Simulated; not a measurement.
## SiSn2 (model cell, started as antifluorite), mode at q = (0, 0.25, -0.25) of 17.6i cm⁻¹, pattern of space group no. 62: energy from the parent against largest atomic shift, fitted and tested on a withheld row

System: SiSn2 (model cell, started as antifluorite), mode at q = (0, 0.25, -0.25) of 17.6i cm⁻¹, pattern of space group no. 62, 4 Si and 8 Sn in the cell. Cell as run: a = 4.824, b = 6.822, c = 9.647 Å, angles 90.0, 90.0, 90.0°, 12 atoms. From the study “SiSn2 (model cell, started as antifluorite): following an unstable mode”.

Method: DFT PBE, scalar-relativistic, plane waves, PAW. Settings shared by all rows: cutoff 420 eV, Methfessel-Paxton occupations, smearing width 0.2 eV. How so shallow a well moves with the k mesh was not tested. Each path keeps the symmetry of its pattern, so a lower phase may lie along a pattern not tried. Spin-orbit coupling is left out, which can matter for the heavy elements here. The starting cell was built on a prototype and not taken from a measurement, so the phase need not exist.

Computed values, one withheld:

```csv
largest atomic shift (Å),energy from the parent (meV/atom)
0,0.000
0.04,-0.090
0.08,-0.298
0.14,-0.553
0.22,-0.281
0.32,1.610
0.45,?
```

Fit the rows given and predict the energy from the parent at largest atomic shift = 0.45 Å.

**Law.** Measured from the parent, where it is zero, the energy is expanded in even powers of the amplitude, as for a mode whose two signs are alike. In symbols, E = c2 u² + c4 u⁴ + c6 u⁶, with energy from the parent in meV/atom.

**Fit.** Least squares on 5 rows gives c2 = -49.6511, c4 = 1148.34 and c6 = -4979.96.

```csv
largest atomic shift (Å),computed,fit,computed − fit
0.04,-0.090,-0.0765,-0.0135
0.08,-0.298,-0.2720,-0.0260
0.14,-0.553,-0.5695,0.0165
0.22,-0.281,-0.2777,-0.0033
0.32,1.610,1.6098,0.0002
```

The quadratic term is negative, so the parent is unstable along this mode; the fit's minimum lies at u = 0.161 Å, 0.602 meV/atom down.

**Prediction.** At largest atomic shift = 0.45 Å the law predicts -4.3177 meV/atom. The computed value is 7.184 meV/atom, 11.5017 above the prediction (266.4 % of it). The row lies beyond the fitted rows, so this is an extrapolation. The miss is 760 times the rms residual of the fit, 0.0151.

So the prediction fails: the law follows the fitted rows but not this one.

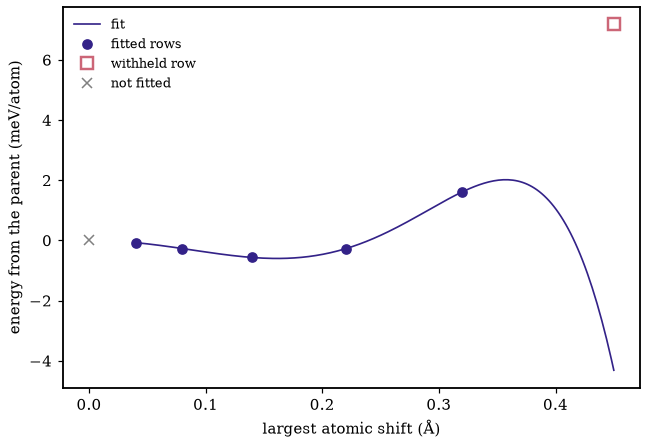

The rows, the fitted law and the withheld row.

Wall times in the study that this comes from, which may hold more runs than are used here (PBE, SiSn2, cutoff 420 eV), all on 4 threads of Arm Neoverse V2, shared host:

| run | atoms | k-mesh | q-mesh | runs | wall time |
| --- | --- | --- | --- | --- | --- |
| SCF | 3 | 6×6×6 | – | 1 | 0.57 s |
| cell relaxation | 3 | 12×12×12 | – | 2 | 5 to 7.4 s each |
| DFPT phonons | 3 | 12×12×12 | – | 1 | 20 s |
| DFPT phonons | 3 | 12×12×12 | 4×4×4 | 1 | 15 min |
| SCF | 12 | 8×6×4 | – | 7 | 15 to 20 s each |

[Logs are printed without paths, hosts, clocks, repeated set-up lines and the standing remarks that a program may print on its own settings, such as how far it seeks lower states.]

[Hosts, paths, dates, database ids (printed as entryN), source tags and the programs' standing remarks are cut or masked in the printed files.]
